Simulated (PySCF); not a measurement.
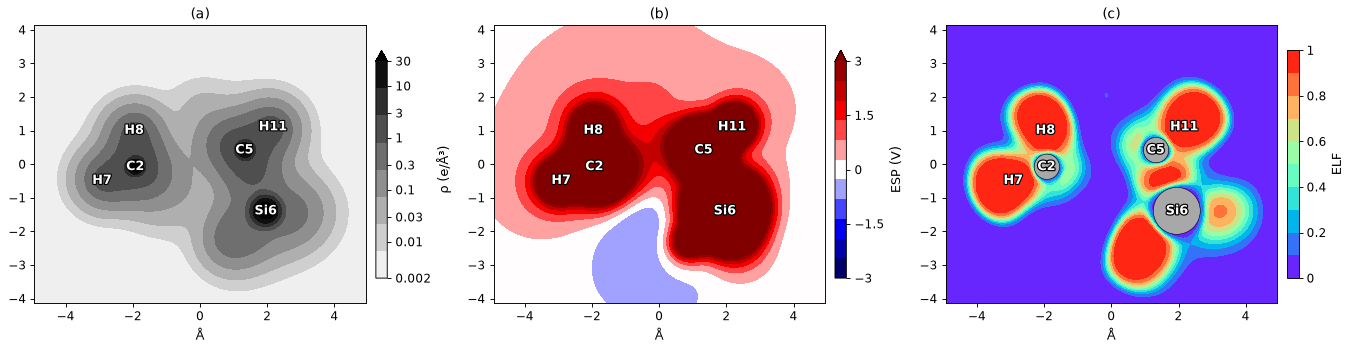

C3H9FSSi. (a) total electron density; (b) electrostatic potential; (c) electron localisation function on the plane of atoms Si6, C5 and H11. Grey discs cover the atomic cores in the ELF map.

Geometry: GFN2-xTB.

Theory: wB97X-D/def2-SVPD, SCF density, gas phase (PySCF).

```xyz
15

F     1.2221    1.2943    1.4553
C     2.0068    0.9677    0.3872
S     1.0700    0.7902   -1.1510
C     0.3713   -0.8801   -0.9247
C    -0.6572   -0.9498    0.1858
Si   -2.0189    0.3806    0.0226
H     2.7215    1.7803    0.2409
H     2.5111    0.0270    0.6242
H     1.2111   -1.5613   -0.7653
H    -0.0832   -1.1044   -1.8897
H    -1.1002   -1.9478    0.1711
H    -0.1616   -0.8468    1.1521
H    -1.5362    1.6751    0.4882
H    -3.1421   -0.0654    0.8491
H    -2.4191    0.4483   -1.3847
```

Q: Read the bonding off the picture.

A:
- Atoms in the plane: C, Si and H.
- C–Si (1.91 Å): ρ is about 0.92 e/Å³ halfway; the ELF peaks at about 0.95 between the atoms (a shared electron pair).
- C–H (1.09 Å): ρ at the midpoint is about 2.1 e/Å³; the ELF climbs to about 1 towards the hydrogen, as it does in any bond to H: a covalent bond by its length.
- Outside the dense part of the molecule the potential is most negative (−0.8 V) near H13, which lies off the plane.

Run time: the TDDFT wB97X-D/def2-SVPD run behind this (15 atoms in its input) took 78 s of wall time on one thread of Arm Neoverse N1, with a peak memory of 0.88 GiB. The host was shared with other jobs, which can slow a run.
